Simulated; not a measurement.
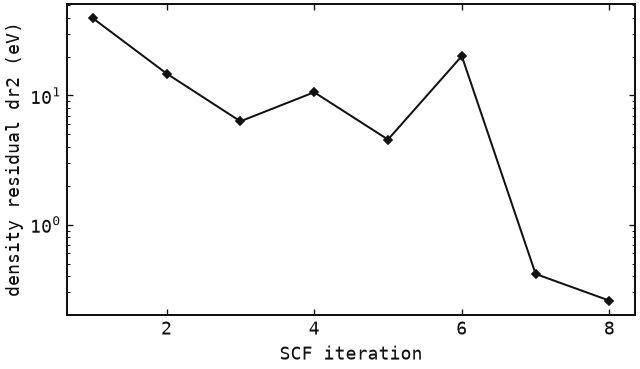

The plot shows the SCF iterations of a calculation: density residual dr2.

K2Sn2O3 (7 atoms in the cell), run with an electronic-structure code.

```
crystal:
  lattice:
    - [4.0438049802, 0.0, 0.0]
    - [-2.0219024901, 3.5020378408, 0.0]
    - [0.0, 0.0, 13.3227783856]
  atoms:
    - { symbol: K, position: [0.0, 0.0, 0.1660981286] }
    - { symbol: K, position: [0.0, 0.0, 0.8339018714] }
    - { symbol: Sn, position: [0.3333333333, 0.6666666667, 0.3992033389] }
    - { symbol: Sn, position: [0.6666666667, 0.3333333333, 0.6007966611] }
    - { symbol: O, position: [0.3333333333, 0.6666666667, 0.558084498] }
    - { symbol: O, position: [0.6666666667, 0.3333333333, 0.441915502] }
    - { symbol: O, position: [0.0, 0.0, 0.0] }
basis:
  ecutwfc: 420
kpoints:
  mp_grid: { grid: [12, 12, 4] }
hamiltonian:
  xc: pbe
  pseudopotentials: { kind: paw_fr }
scf:
  occupations: { method: gaussian, width: 0.1 }
output:
  forces: true
  eigenvalues: true
  stress: true
magnetization:
  noncollinear: true
  spin_orbit: true
```

Command:
```bash
dft run input.yaml --threads 1 --pin off --max-ram 2560MiB --backend cpu --events-out ev --progress --plain --runs-dir out
```

**Did the calculation converge?**

It was still iterating, at step 8, when the time limit ended it. The residual is still falling at the last step (down to 0.26).

The run behind this (7 atoms in its input) was stopped at its time limit after 2.4 min of wall time on one thread of Arm Neoverse V2, with a peak memory of 1.6 GiB. The host was shared, and the program was a development build.
